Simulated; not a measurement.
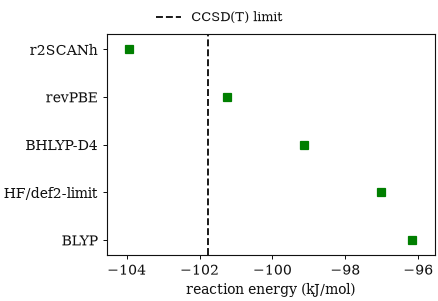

Electronic reaction energy of CH₅FOSeSi (F[SiH2]OC[SeH]) + BHCl₂ (ClBCl) → BHSeCl₂ (ClB(Cl)[SeH]) + CH₅FOSi (CO[SiH2]F) (SMILES in brackets) at several levels (functionals in def2-TZVPP unless a basis is named), isolated molecules at PBE0-D4 triple-zeta geometries, minima by their frequencies, no zero-point or thermal terms. The line is frozen-core CCSD(T) at the basis limit (MP2 extrapolated from triple and quadruple zeta, plus CCSD(T) less MP2 in a smaller set). No dispersion term is added to r2SCANh, revPBE and BLYP.

### What do zero-point energy and temperature add?

Zero-point change 4.4 kJ/mol; at 298.15 K and 1 bar the CCSD(T) limit plus thermal terms gives an enthalpy of reaction of −96.8 and a free energy of −98.9 kJ/mol (harmonic PBE0-D4 modes, ideal gas).

### Give the values.

| level | kJ/mol | less CCSD(T) limit |
| --- | --- | --- |
| r2SCANh | −103.9 | −2.2 |
| revPBE | −101.2 | 0.5 |
| BHLYP-D4 | −99.1 | 2.6 |
| HF/def2-limit | −97.0 | 4.8 |
| BLYP | −96.2 | 5.6 |
| CCSD(T) limit | −101.8 | 0.0 |

Known limits of this run: no scalar relativity up to krypton; outer-core shells are correlated without core-valence functions, which makes the correlated values less sure; one conformer of each flexible molecule.
